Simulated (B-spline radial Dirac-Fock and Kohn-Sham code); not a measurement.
The francium atom, P1 (6s) edge at 32.2 eV (a computed orbital energy). The calculation used the first Born approximation on oscillator strengths in a Dirac–Hartree–Slater potential with a Latter tail, continuum alone (no white lines or fine structure) (a B-spline radial atomic code).

A figure with this caption is to be made: «Energy-differential cross section of an inner-shell edge in electron energy loss, for the beam voltage and collection angle in the key.» What will it show?

The spectrum shows a saw-tooth edge that is largest at threshold: 8100 b/eV just above threshold, 8100 b/eV at most and 28 b/eV 300 eV higher, for 60 kV, 100 mrad. Integrated over the first 100 eV that is 134000 b. For 120 kV, 50 mrad the peak is 4700 b/eV.

Here it is:

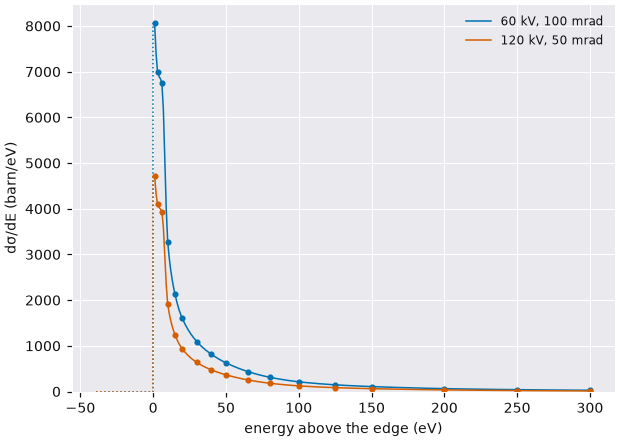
